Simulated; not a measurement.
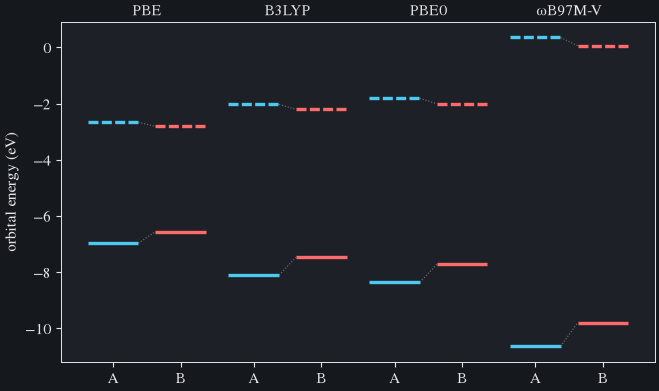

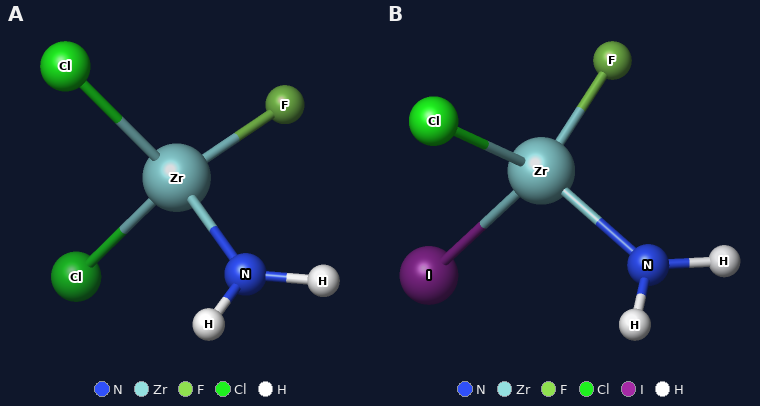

One change: A, ZrNH₂Cl₂F (SMILES [NH2][Zr]([F])([Cl])[Cl]), becomes B, ZrNH₂IClF (SMILES [NH2][Zr@]([F])([Cl])[I]). Cl on Zr is replaced by I. HOMO (solid) and LUMO (dashed) computed in def2-TZVPP at PBE0-D4/def2-TZVP geometries, both minima by their frequencies, gas phase. Empty levels above zero depend strongly on the basis.

**What does the change do to HOMO and LUMO?**

PBE: the HOMO rises by 0.41 eV, the LUMO falls by 0.15 eV, and the separation goes from 4.30 to 3.75 eV. B3LYP: the HOMO rises by 0.63 eV, the LUMO falls by 0.18 eV, and the separation goes from 6.07 to 5.26 eV. PBE0: the HOMO rises by 0.63 eV, the LUMO falls by 0.20 eV, and the separation goes from 6.55 to 5.72 eV. ωB97M-V: the HOMO rises by 0.84 eV, the LUMO falls by 0.29 eV, and the separation goes from 11.00 to 9.86 eV.

**Do the functionals agree on the effect?**

They agree on the direction for both levels; the HOMO shift lies between 0.41 and 0.84 eV and the LUMO shift between −0.29 and −0.15 eV, while the separations themselves differ by up to 6.7 eV between functionals.

Known limits of this run: core potentials past krypton; spin-orbit coupling is left out, and with I it can shift these values.
